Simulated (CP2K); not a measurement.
# Core excitations of trimethylamine

Where do the core excitations of trimethylamine lie (N K edge), and which settings decide that?

Main program and level: CP2K 2026.2; linear-response TDDFT with core-valence separation, all-electron GAPW.

### Step 1. Set-up

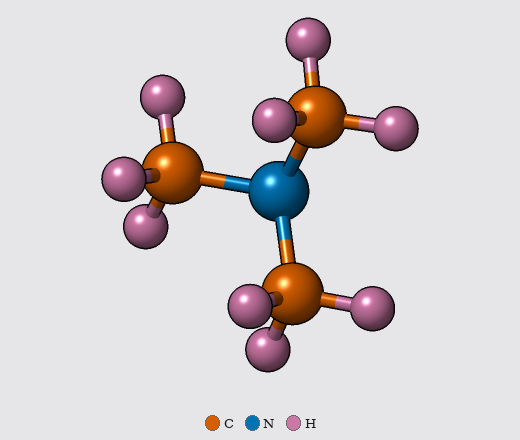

Start, viewed tilted; carbon orange, nitrogen blue, hydrogen pink.

Bond lengths: C1–N2 1.462 Å, N2–C3 1.462 Å, N2–C4 1.462 Å, C1–H5 1.096 Å, C1–H6 1.096 Å, C1–H7 1.096 Å, C3–H8 1.096 Å, C3–H9 1.096 Å, C3–H10 1.096 Å, C4–H11 1.096 Å, C4–H12 1.096 Å, C4–H13 1.096 Å. Angles: C1–N2–C3 110.5°, C1–N2–C4 110.4°, C3–N2–C4 110.5°, N2–C1–H5 112.3°, N2–C1–H6 110.5°, N2–C1–H7 110.6°, H5–C1–H6 108.3°, H5–C1–H7 108.3°, H6–C1–H7 106.6°, N2–C3–H8 112.3°, N2–C3–H9 110.5°, N2–C3–H10 110.5°, H8–C3–H9 108.3°, H8–C3–H10 108.3°.

### Step 2. Geometry

The start structure is a rough guess, built from the bonding pattern.

Contents of run.inp:

```
&GLOBAL
  PROJECT mol
  RUN_TYPE GEO_OPT
  PRINT_LEVEL LOW
  PREFERRED_DIAG_LIBRARY SCALAPACK
&END GLOBAL
&MOTION
  &GEO_OPT
    OPTIMIZER BFGS
    MAX_ITER 60
    MAX_FORCE 6.0E-4
    MAX_DR 6.0E-3
    RMS_DR 3.0E-3
  &END GEO_OPT
&END MOTION
&FORCE_EVAL
  &DFT
    BASIS_SET_FILE_NAME BASIS_MOLOPT_UZH
    POTENTIAL_FILE_NAME POTENTIAL_UZH
    CHARGE 0
    &MGRID
      CUTOFF 320
      REL_CUTOFF 40
    &END MGRID
    &SCF
      EPS_SCF 1.0E-6
      MAX_SCF 60
    &END SCF
    &XC
      &XC_FUNCTIONAL PBE
      &END XC_FUNCTIONAL
    &END XC
  &END DFT
  &SUBSYS
    &CELL
      ABC 11 11 11
      PERIODIC XYZ
    &END CELL
    &TOPOLOGY
      &CENTER_COORDINATES
      &END CENTER_COORDINATES
    &END TOPOLOGY
    &COORD
      C    -0.360300    1.306300    0.298900
      N    -0.145000   -0.130600    0.465100
      C     1.272700   -0.455800    0.313400
      C    -0.947800   -0.882400   -0.498800
      H    -0.064000    1.658100   -0.696000
      H     0.208500    1.869500    1.047300
      H    -1.415700    1.557500    0.453200
      H     1.654100   -0.195900   -0.680800
      H     1.441600   -1.525800    0.478500
      H     1.871300    0.075100    1.062000
      H    -0.682100   -0.644700   -1.535300
      H    -0.819400   -1.960200   -0.348500
      H    -2.013900   -0.671200   -0.359100
    &END COORD
    &KIND C
      BASIS_SET TZV2P-MOLOPT-PBE-GTH-q4
      POTENTIAL GTH-PBE-q4
    &END KIND
    &KIND N
      BASIS_SET TZV2P-MOLOPT-PBE-GTH-q5
      POTENTIAL GTH-PBE-q5
    &END KIND
    &KIND H
      BASIS_SET TZV2P-MOLOPT-PBE-GTH-q1
      POTENTIAL GTH-PBE-q1
    &END KIND
  &END SUBSYS
&END FORCE_EVAL
```

Started as:

```sh
$ OMP_NUM_THREADS=4 cp2k.psmp -i run.inp -o run.out
```

Numbers of over 12 decimals in the logs are rounded to 6 here.

Log:

```text
 [... set-up and first SCF ...]
    13 DIIS/Diag.  0.15E-05    0.5     0.00000072       -32.3534197170 -2.17E-12
  *** SCF run converged in    13 steps ***
  Electronic density on regular grids:        -26.0000000001       -0.0000000001
  Core density on regular grids:               25.9999999982       -0.0000000018
  Total charge density on r-space grids:       -0.0000000019
  Total charge density g-space grids:          -0.0000000019
  Overlap energy of the core charge distribution:               2.47837e-06
[...]
Total charge density on r-space grids:       -0.0000000018
  Total charge density g-space grids:          -0.0000000018
  Overlap energy of the core charge distribution:               2.04049e-06
  Self energy of the core charge distribution:                -77.499389
  Core Hamiltonian energy:                                     24.403438
  Hartree energy:                                              31.758195
  Exchange-correlation energy:                                -11.016467
  Total energy:                                               -32.354221
 ENERGY| Total FORCE_EVAL ( QS ) energy [hartree]            -32.354221
```

Wall time 37 s (4 threads of Arm Neoverse V1, shared host); peak memory 0.8 GiB.

The optimisation converged. Bond lengths (Å): C1–N2 1.461, N2–C3 1.462, N2–C4 1.462, C–H 1.098 to 1.114.

### Step 3. N K edge, PBEh(45%), aug-cc-pVDZ

One atom of each bonding pattern is excited: N2 (bonded to 3 C).

Contents of run.inp:

```
&GLOBAL
  PROJECT mol
  RUN_TYPE ENERGY
  PRINT_LEVEL LOW
  PREFERRED_DIAG_LIBRARY SCALAPACK
&END GLOBAL
&FORCE_EVAL
  &DFT
    BASIS_SET_FILE_NAME EMSL_BASIS_SETS
    POTENTIAL_FILE_NAME POTENTIAL
    AUTO_BASIS RI_XAS MEDIUM
    CHARGE 0
    &MGRID
      CUTOFF 300
      REL_CUTOFF 50
      NGRIDS 5
    &END MGRID
    &QS
      METHOD GAPW
    &END QS
    &POISSON
      PERIODIC NONE
      PSOLVER WAVELET
    &END POISSON
    &SCF
      SCF_GUESS ATOMIC
      EPS_SCF 1.0E-07
      MAX_SCF 60
    &END SCF
    &XC
      &XC_FUNCTIONAL
        &HYB_GGA_XC_PBEH
          _BETA 0.45
        &END HYB_GGA_XC_PBEH
      &END XC_FUNCTIONAL
      &HF
        FRACTION 0.45
        &MEMORY
          MAX_MEMORY 6000
        &END MEMORY
      &END HF
    &END XC
    &XAS_TDP
      &DONOR_STATES
        DEFINE_EXCITED BY_INDEX
        ATOM_LIST 2
        STATE_TYPES 1s
        N_SEARCH 4
        LOCALIZE
      &END DONOR_STATES
      TAMM_DANCOFF T
      N_EXCITED 30
      GRID N 150 200
      &KERNEL
        RI_REGION 3
        &XC_FUNCTIONAL
          &HYB_GGA_XC_PBEH
            _BETA 0.45
          &END HYB_GGA_XC_PBEH
        &END XC_FUNCTIONAL
        &EXACT_EXCHANGE
          FRACTION 0.45
        &END EXACT_EXCHANGE
      &END KERNEL
    &END XAS_TDP
    &LOCALIZE
    &END LOCALIZE
  &END DFT
  &SUBSYS
    &CELL
      ABC 12 12 12
      PERIODIC NONE
    &END CELL
    &TOPOLOGY
      &CENTER_COORDINATES
      &END CENTER_COORDINATES
    &END TOPOLOGY
    &COORD
      C    -0.360299    1.304274    0.304523
      N    -0.147653   -0.131916    0.470340
      C     1.269325   -0.457251    0.317894
      C    -0.949202   -0.882413   -0.494295
      H    -0.060962    1.666709   -0.705483
      H     0.223611    1.857844    1.052341
      H    -1.423005    1.542340    0.449374
      H     1.662544   -0.195228   -0.690926
      H     1.424772   -1.533637    0.473787
      H     1.860803    0.088819    1.065518
      H    -0.682465   -0.644696   -1.549373
      H    -0.803057   -1.960575   -0.341350
      H    -2.014411   -0.654269   -0.352351
    &END COORD
    &KIND C
      BASIS_SET aug-cc-pVDZ
      POTENTIAL ALL
    &END KIND
    &KIND N
      BASIS_SET aug-cc-pVDZ
      POTENTIAL ALL
    &END KIND
    &KIND H
      BASIS_SET aug-cc-pVDZ
      POTENTIAL ALL
    &END KIND
  &END SUBSYS
&END FORCE_EVAL
```

Log:

```text
[banner, memory and clock lines left out]
 [... set-up lines ...]
 [... banner ...]
 TOTAL NUMBERS AND MAXIMUM NUMBERS
  Total number of            - Atomic kinds:                                   3
                             - Atoms:                                         13
                             - Shell sets:                                    77
                             - Shells:                                        81
                             - Primitive Cartesian functions:                131
                             - Cartesian basis functions:                    181
                             - Spherical basis functions:                    173
  Maximum angular momentum of the orbital basis functions:                     2
 SCF PARAMETERS         Density guess:                                    ATOMIC
                        max_scf:                                              60
                        max_scf_history:                                       0
                        max_diis:                                              4
                        eps_scf:                                        1.00E-07
                        eps_scf_history:                                0.00E+00
                        eps_diis:                                       1.00E-01
                        eps_eigval:                                     1.00E-05
                        level_shift [a.u.]:                             0.000000
                        Mixing method:                           DIRECT_P_MIXING
                        No outer SCF
 Extrapolation method: initial_guess
 Number of electrons:                                                         34
 Number of occupied orbitals:                                                 17
 Number of molecular orbitals:                                                17
 Number of orbital functions:                                                173
 Number of independent orbital functions:                                    173
 SCF WAVEFUNCTION OPTIMIZATION
  Step     Update method      Time    Convergence         Total energy    Change
     1 P_Mix/Diag. 0.40E+00    7.4     0.53464350      -175.3229356169 -1.75E+02
     2 P_Mix/Diag. 0.40E+00    1.6     0.32151229      -174.7317783359  5.91E-01
     3 P_Mix/Diag. 0.40E+00    1.7     0.19606027      -174.4903959832  2.41E-01
     4 P_Mix/Diag. 0.40E+00    1.6     0.11941029      -174.3891259276  1.01E-01
     5 P_Mix/Diag. 0.40E+00    1.7     0.07264682      -174.3445172952  4.46E-02
     6 DIIS/Diag.  0.31E-02    1.7     0.04984615      -174.3237267846  2.08E-02
     7 DIIS/Diag.  0.90E-03    1.7     0.00122186      -174.3013822199  2.23E-02
     8 DIIS/Diag.  0.49E-03    1.6     0.00045215      -174.3013830764 -8.57E-07
     9 DIIS/Diag.  0.16E-03    1.6     0.00047867      -174.3013832349 -1.58E-07
    10 DIIS/Diag.  0.83E-04    1.6     0.00024471      -174.3013832609 -2.60E-08
    11 DIIS/Diag.  0.90E-05    1.7     0.00000509      -174.3013833059 -4.50E-08
    12 DIIS/Diag.  0.62E-05    1.6     0.00000584      -174.3013833060 -1.79E-10
    13 DIIS/Diag.  0.80E-06    1.6     0.00000114      -174.3013833061 -5.27E-11
    14 DIIS/Diag.  0.93E-06    1.6     0.00000043      -174.3013833061 -1.05E-12
    15 DIIS/Diag.  0.22E-06    1.6     0.00000010      -174.3013833061 -6.82E-13
  *** SCF run converged in    15 steps ***
  Electronic density on regular grids:        -26.4641122770        7.5358877230
  Core density on regular grids:               34.0000000000       -0.0000000000
  Hard and soft densities (Lebedev):         -177.0083318344     -169.4724439293
  Total Rho_soft + Rho1_hard - Rho1_soft      -34.0000001821
  Total charge density (r-space):              -0.0000001821
  Total Rho_soft + Rho0_soft (g-space):        -0.0000002398
  Overlap energy of the core charge distribution:               5.66887e-06
  Self energy of the core charge distribution:               -147.832082
  Core Hamiltonian energy:                                    -24.875857
  Hartree energy:                                              57.113813
  Exchange-correlation energy:                                 -6.677358
  Hartree-Fock Exchange energy:                               -11.397604
  GAPW| Exc from hard and soft atomic rho1:                    -8.274629
  GAPW| local Eh = 1 center integrals:                        -32.357672
  Total energy:                                              -174.301383
  !===========================================================================!
  !                              XAS TDP                                      !
  !    Starting TDDFPT driven X-rays absorption spectroscopy calculations     !
  !===========================================================================!
  # Create and initialize the XAS_TDP environment
 LOCALIZE| The spread relative to a set of orbitals is computed
 LOCALIZE| Orbitals to be localized: Those with index between          1 and        4
 LOCALIZE| Spread defined by the Berry phase operator
 LOCALIZE| Optimal unitary transformation generated by Jacobi algorithm
  XAS_TDP| Reference calculation: Restricted Closed-Shell Kohn-Sham
  XAS_TDP| Tamm-Dancoff Approximation (TDA): On
  XAS_TDP| Transition Dipole Representation: VELOCITY
  XAS_TDP| EPS_PGF_XAS: 1.0E-05 (= EPS_PGF_ORB)
  XAS_TDP| EPS_FILTER: 1.0E-10
  XAS_TDP| Radial Grid(s) Info: Kind,  na,  nr
                                   N, 150, 200
  XAS_TDP| RI Region's Radius:  3.00 Ang
  XAS_TDP| XC Kernel Functional(s) used for the kernel:
 [... set-up lines ...]
  XAS_TDP| Exact Exchange Kernel: Yes
  EXACT_EXCHANGE| Scale: 0.450
  EXACT_EXCHANGE| Potential : Coulomb
  EXACT_EXCHANGE| EPS_SCREENING: 1.0E-08
  XAS_TDP| Overlap matrix occupation:  1.00
  # Localizing core orbitals for better identification
    Spread Functional     sum_in -w_i ln(|z_in|^2)    sum_in w_i(1-|z_in|^2)
                          sum_in w_i(1-|z_in|^2)/n
    Initial Spread (Berry) :                 5.3236170677        5.1270389123
                                             1.2817597281
    Localization by iterative Jacobi rotation
    Localization  for spin   1 converged in      3 iterations
    Spread Functional     sum_in -w_i ln(|z_in|^2)    sum_in w_i(1-|z_in|^2)
                          sum_in w_i(1-|z_in|^2)/n
    Total Spread (Berry) :                   0.3660978492        0.3656621892
                                             0.0914155473
  # Diagonalize localized MOs wrt the KS matrix in the subspace of each excited
    atom for better donor state identification.
  # Assign the relevant subset of the    4  lowest energy MOs to excited atoms
                    Associated    Associated        Distance to   MO spread (Ang^2)
  Spin  MO index    atom index     atom kind    MO center (Ang)   -w_i ln(|z_ij|^2)
     1         1             2             N          1.367E-04           1.984E-02
  # Integrating the xc kernel on the atomic grids ...
      Excited atom, natoms in RI_REGION:
                 2                   13
  # Computing the RI 3-center Coulomb integrals ...
  # Computing the RI 3-center Exchange integrals for batch    1(/   1) of 1 atoms of kind: N
  # Start of calculations for donor state of type 1s for atom   2 of kind N
    The following localized MO(s) have been associated with the donor state(s)
    based on the overlap with the components of a minimal STO basis:
                                             Spin   MO index     overlap(sum)
                                                1          1          0.99479
    The next best overlap for spin 1 is 0.00000 for MO with index    1
    Mulliken population analysis retricted to the associated MO(s) yields:
                                                  Spin  MO index     charge
                                                     1         1      0.995
    Calculations done:
    First singlet XAS excitation energy (eV):                398.641341
  !===========================================================================!
  !     End of TDDFPT driven X-rays absorption spectroscopy calculations      !
  !===========================================================================!
 ENERGY| Total FORCE_EVAL ( QS ) energy [hartree]           -174.301383
```

Run time: 35 s. Hardware: 4 threads; peak memory 1.8 GiB.

173 basis functions. The leading line of an atom is its first one with 35 % of the strongest within 2.5 eV of its lowest line over the strength cut. The first lines with a strength over 0.0015, states within 0.01 eV together:

```
              atom  energy (eV)  states  strength, one atom
N2 (bonded to 3 C)       398.64       1              0.0022
                         399.38       2              0.0116
                         399.47       1              0.0019
                         399.91       2              0.0147
                         400.93       1              0.0101
                         401.28       2              0.0491
                         401.84       1              0.0036
```

On this uncorrected scale the thresholds (GW2X ionisation energy less its shift, from the run below) lie at N2 400.3 eV; lines above them are discretised continuum.

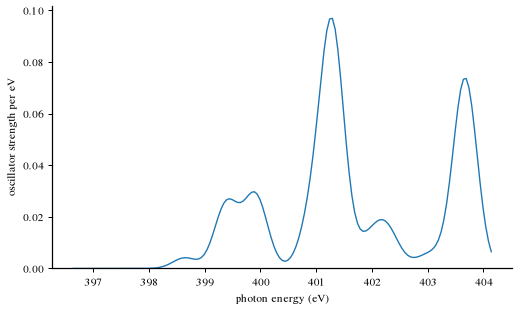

The N K spectrum of all atoms, Gaussian full width 0.5 eV.

### Step 4. GW2X correction, N K edge

Changed: GW2X switched on. The orbitals of the earlier run with this functional and basis are copied in, so most of the SCF is skipped.

Changes to run.inp since step 3:

```diff
@@ -25,3 +25,3 @@
     &SCF
-      SCF_GUESS ATOMIC
+      SCF_GUESS RESTART
       EPS_SCF 1.0E-07
@@ -64,2 +64,4 @@
       &END KERNEL
+      &GW2X
+      &END GW2X
     &END XAS_TDP
```

Log:

```text
 [... SCF ...]
 Total energy:                                              -174.301383
 [...]
  # Start of calculations for donor state of type 1s for atom   2 of kind N
    The following localized MO(s) have been associated with the donor state(s)
    based on the overlap with the components of a minimal STO basis:
                                             Spin   MO index     overlap(sum)
                                                1          1          0.99479
    The next best overlap for spin 1 is 0.00000 for MO with index    1
    Mulliken population analysis retricted to the associated MO(s) yields:
                                                  Spin  MO index     charge
                                                     1         1      0.995
    - GW2X correction for donor MO with spin  1 and MO index    1:
                             iteration                convergence (eV)
                                     1                       14.750998
                                     2                        3.130491
                                     3                        0.054718
                                     4                        0.000015
      Final GW2X shift for this donor MO (eV):   4.827647
    Calculations done:
    First singlet XAS excitation energy (eV):                403.468996
    Ionization potentials for XPS (GW2X):                    405.105902
  !===========================================================================!
  !     End of TDDFPT driven X-rays absorption spectroscopy calculations      !
  !===========================================================================!
 ENERGY| Total FORCE_EVAL ( QS ) energy [hartree]           -173.279801
```

Elapsed: 13 s, on 4 threads; peak memory 1.8 GiB; 38 s of CPU time.

The closing ENERGY line (-173.280 Ha) differs from the SCF total energy (-174.301 Ha); it is printed after the GW2X step and isn't used here.

Against PBEh(45%) in aug-cc-pVDZ, the leading line moves by +4.83 eV, to 404.21 eV.

```
atom  GW2X shift (eV)  core ionisation energy (eV)  leading line (eV)  term value (eV)
  N2             4.83                       405.11             404.21             0.90
```

### Step 5. Another basis, N K edge

Changed: basis from aug-cc-pVDZ to 6-311G**.

Changes to run.inp since step 3:

```diff
@@ -93,3 +93,3 @@
     &KIND C
-      BASIS_SET aug-cc-pVDZ
+      BASIS_SET 6-311G**
       POTENTIAL ALL
@@ -97,3 +97,3 @@
     &KIND N
-      BASIS_SET aug-cc-pVDZ
+      BASIS_SET 6-311G**
       POTENTIAL ALL
@@ -101,3 +101,3 @@
     &KIND H
-      BASIS_SET aug-cc-pVDZ
+      BASIS_SET 6-311G**
       POTENTIAL ALL
```

Log:

```text
 [... SCF ...]
 Total energy:                                              -174.324298
 [...]
  # Start of calculations for donor state of type 1s for atom   2 of kind N
    The following localized MO(s) have been associated with the donor state(s)
    based on the overlap with the components of a minimal STO basis:
                                             Spin   MO index     overlap(sum)
                                                1          1          0.99893
    The next best overlap for spin 1 is 0.00000 for MO with index    1
    Mulliken population analysis retricted to the associated MO(s) yields:
                                                  Spin  MO index     charge
                                                     1         1      0.999
    Calculations done:
    First singlet XAS excitation energy (eV):                399.167140
  !===========================================================================!
  !     End of TDDFPT driven X-rays absorption spectroscopy calculations      !
  !===========================================================================!
 ENERGY| Total FORCE_EVAL ( QS ) energy [hartree]           -174.324298
```

Wall time 25 s (4 threads); peak memory 1.4 GiB.

Against PBEh(45%) in aug-cc-pVDZ, the leading line moves by +0.72 eV, to 400.10 eV; the strength of N2's goes from 0.0116 to 0.0717, so the two may not be the same state. The next line of N2 over the strength cut lies 0.48 eV higher, against 0.09.

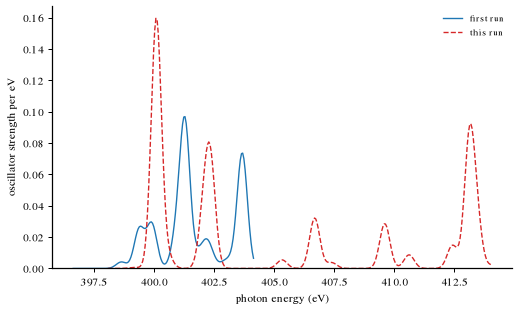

This run beside the first.

[end of part 1 of 2]

[Banner, clock and machine lines of the logs are left out without a mark of their own.]

[Logs are printed without paths, hosts, clocks, repeated set-up lines and the standing remarks that a program may print on its own settings, such as how far it seeks lower states.]

[Hosts, paths, dates, database ids (printed as entryN), source tags and the programs' standing remarks are cut or masked in the printed files.]
